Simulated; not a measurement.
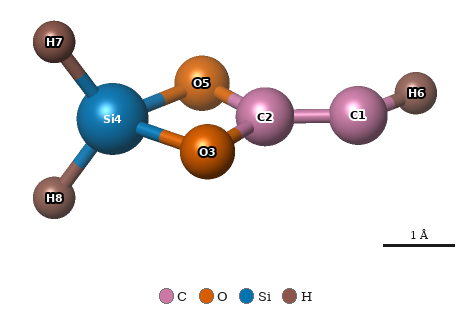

**Figure 1.** The input geometry (ball-and-stick view, seen at a tilt; atoms are numbered from 1 in the order of the input). Bond lengths as drawn: C–C 1.32 Å, C–H 1.08 Å, C–O 1.39 to 1.40 Å, H–Si 1.48 Å and O–Si 1.71 Å.

# Single-point calculation, with input and output: C2H3O2Si

- system: C2H3O2Si, multiplicity 2
- method: MP2/def2-SVP, UHF

The geometry was optimised with r2SCAN/def2-SVP.

**The input**
```yaml
crystal:
  periodic: [false, false, false]
  atoms:
    - {symbol: C, position_ang: [0.568016, 1.271651, -1.174763]}
    - {symbol: C, position_ang: [0.177924, 0.327001, -0.343405]}
    - {symbol: O, position_ang: [-0.570171, 0.468296, 0.815189]}
    - {symbol: Si, position_ang: [-0.462047, -1.221695, 1.020337]}
    - {symbol: O, position_ang: [0.422937, -1.044252, -0.427265]}
    - {symbol: H, position_ang: [1.127016, 1.402011, -2.093197]}
    - {symbol: H, position_ang: [-1.743176, -1.957073, 0.895187]}
    - {symbol: H, position_ang: [0.324902, -1.667040, 2.195119]}
basis:
  gaussian: {orbitals: def2-SVP}
magnetization: {spin_polarized: true, initial_magnetization: 1}
correlation: {method: mp2, frozen_orbitals: {C: 1, H: 0, O: 1, Si: 5}}
```

Machine: 1 thread of Intel Xeon @ 2.50GHz (Skylake/Cascade Lake), 12 GiB of memory available, shared host.

Run as:
```bash
dft run job.yaml --threads 1 --pin off --max-ram 3480MiB --events-out events.jsonl --progress --plain --runs-dir runs
```

**The program's output**
```
Functional definition: HF
  name "HF"
  exchange = exact_x
  correlation = 0
869 factors; integrals over basis functions are off by at most 1.3e-3 eV
mean field evaluation 1: about -14032.3145 eV, gradient 2.7e1 eV
mean field evaluation 2: about -14032.3211 eV, gradient 2.7e1 eV
mean field evaluation 4: about -14035.8637 eV, gradient 3.1e0 eV
mean field evaluation 8: about -14036.0136 eV, gradient 5.7e-1 eV
mean field evaluation 16: about -14029.2223 eV, gradient 9.4e0 eV
mean field -14036.06418675 eV, -515.8158448772 hartree, gradient 1.8e-6 eV, S^2 0.916591; 1 other end points of the search recorded, 0 dependent functions left out
9 core orbitals not correlated: weight in the atoms' cores, before any rotation towards them, 1.000 or more for the frozen orbitals, at most 0.000 for the correlated occupied ones
reference -14036.06418675 eV, -515.8158448772 hartree; 14, 13 occupied and 66, 67 virtual orbitals, 869 factors
second order -18.21589417 eV of doubles, -0.00000000 eV of singles
Total energy: -14054.28008092 eV, -516.4852666407 hartree
```

**Key numbers**

```json
{"quantity": "outcome", "value": "converged"}
{"quantity": "total energy", "value": "−516.485267 hartree"}
{"quantity": "SCF energy", "value": "−515.815845 hartree"}
{"quantity": "MP2 energy", "value": "−516.485267 hartree"}
{"quantity": "correlation energy", "value": "−0.669422 hartree"}
{"quantity": "basis functions", "value": "89"}
{"quantity": "⟨S²⟩", "value": "0.917"}
{"quantity": "SCF solution under orbital rotations", "value": "stable"}
{"quantity": "wall time", "value": "3.9 s"}
{"quantity": "peak memory", "value": "0.19 GiB"}
```

**Remarks**

⟨S²⟩ is 0.92 against 0.75 for a pure state: the solution is spin-contaminated.
